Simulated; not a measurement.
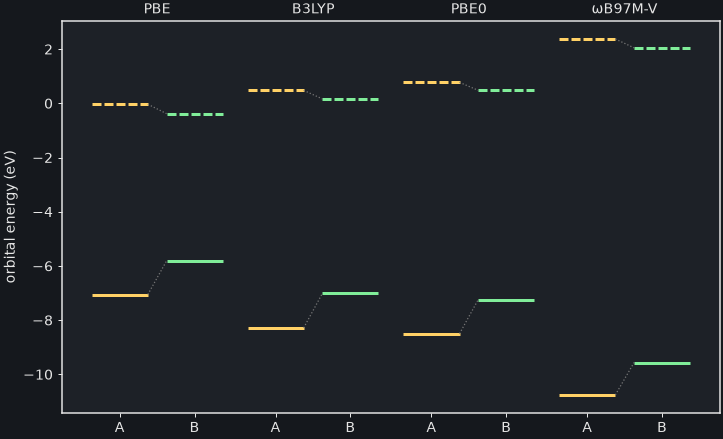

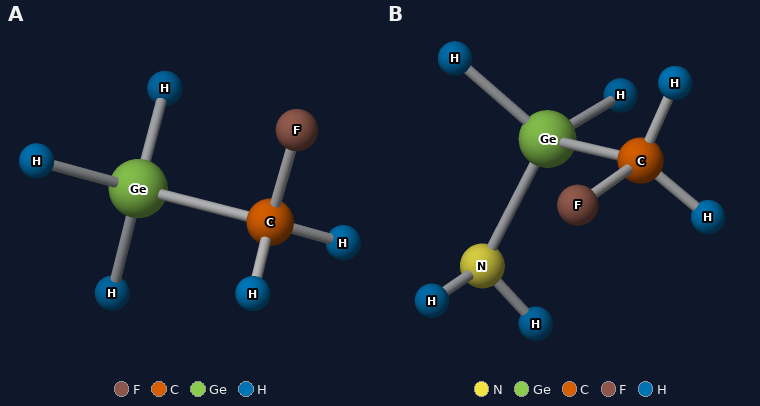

One change: A, CH₅FGe (SMILES F[CH2][GeH3]), becomes B, CH₆FGeN (SMILES [NH2][GeH2][CH2]F). H on Ge is replaced by NH₂. HOMO (solid) and LUMO (dashed) computed in def2-TZVPP at PBE0-D4/def2-TZVP geometries, both minima by their frequencies, gas phase. Empty levels above zero depend strongly on the basis.

### What does the change do to HOMO and LUMO?

PBE: the HOMO rises by 1.24 eV, the LUMO falls by 0.35 eV, and the separation goes from 7.02 to 5.44 eV. B3LYP: the HOMO rises by 1.27 eV, the LUMO falls by 0.32 eV, and the separation goes from 8.77 to 7.18 eV. PBE0: the HOMO rises by 1.26 eV, the LUMO falls by 0.29 eV, and the separation goes from 9.28 to 7.72 eV. ωB97M-V: the HOMO rises by 1.19 eV, the LUMO falls by 0.33 eV, and the separation goes from 13.14 to 11.61 eV.

### Do the functionals agree on the effect?

They agree on the direction for both levels; the HOMO shift lies between 1.19 and 1.27 eV and the LUMO shift between −0.35 and −0.29 eV, while the separations themselves differ by up to 6.2 eV between functionals.

Note: one conformer of each flexible molecule.
